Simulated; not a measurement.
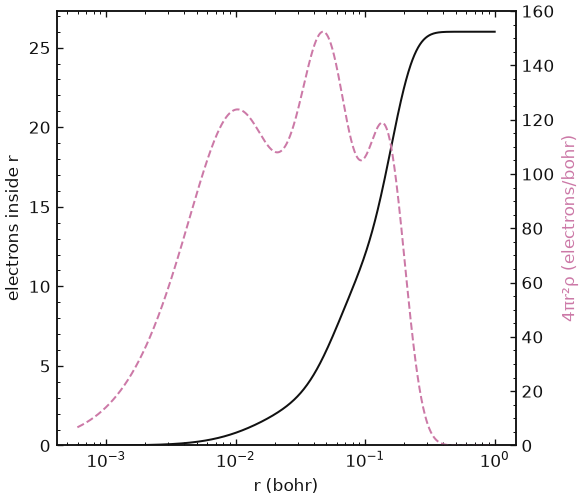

Po⁵⁸⁺ (Z = 84, 26 electrons); electrons: [Ar] 3d8 (3d3/2: 4, 3d5/2: 4). Method: Dirac Kohn-Sham, BLYP, spin-unpolarised, spherical densities, finite nucleus; computed with the in-house radial solver.

The plot shows the number of electrons inside radius r (solid) and the radial density 4πr²ρ (dashed).

Describe it and give its main numbers.

The count levels off at 26 electrons. Half of them lie within 0.109 bohr, 90 % within 0.214 bohr and 99 % within 0.307 bohr. The radial density has minima at 0.0210 and 0.0930 bohr, where the count stands at 2.1 and 11.3; these part the shells that the density resolves.

Cost: the run behind this needed 0.07 s of wall time on one thread (processor not recorded).
